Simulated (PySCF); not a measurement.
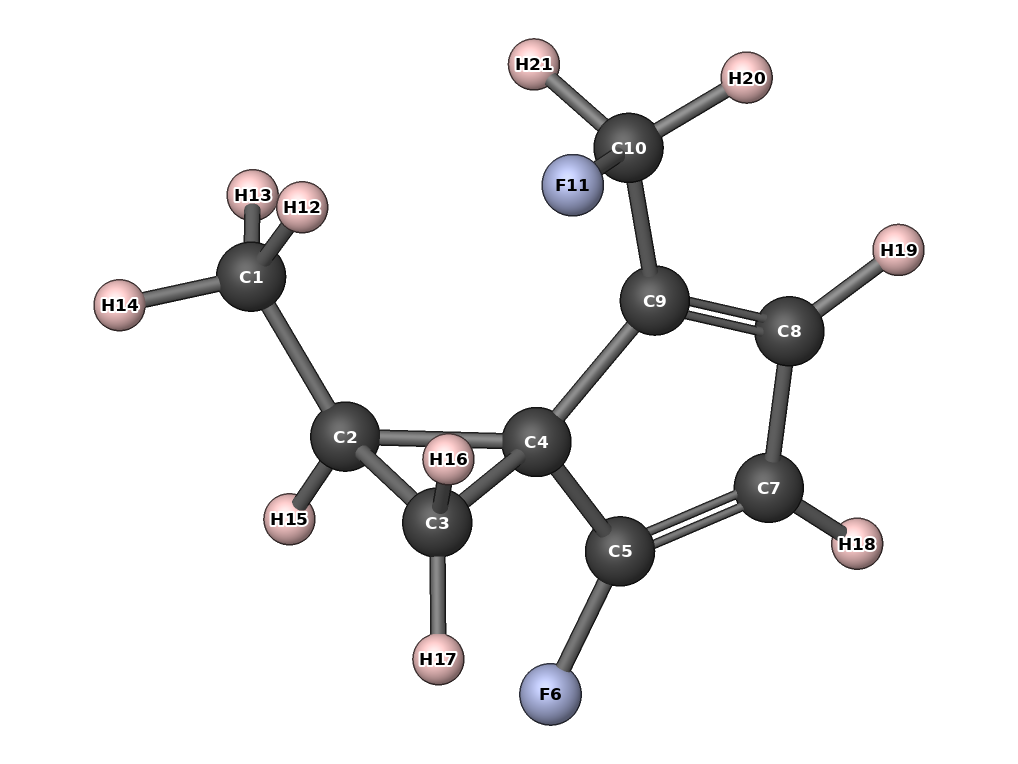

The questions are on isotropic NMR shieldings of the F atoms. The computed structure is the end point of a PBE0-D3(BJ)/def2-SVP optimisation. No frequency run is at hand to confirm it as a minimum. Level of theory: GIAO PBE0/pcSseg-1 NMR shielding, non-relativistic, IEF-PCM benzene (PySCF 2.14.0).

Give the isotropic NMR shieldings of the F atoms atom by atom.

| atom | σ (ppm) |
| --- | --- |
| F6 | 307.4 |
| F11 | 415.3 |

The PBE0/pcSseg-1 NMR shielding run behind this (21 atoms in its input) needed 2.6 min of wall time on one thread (processor not recorded).
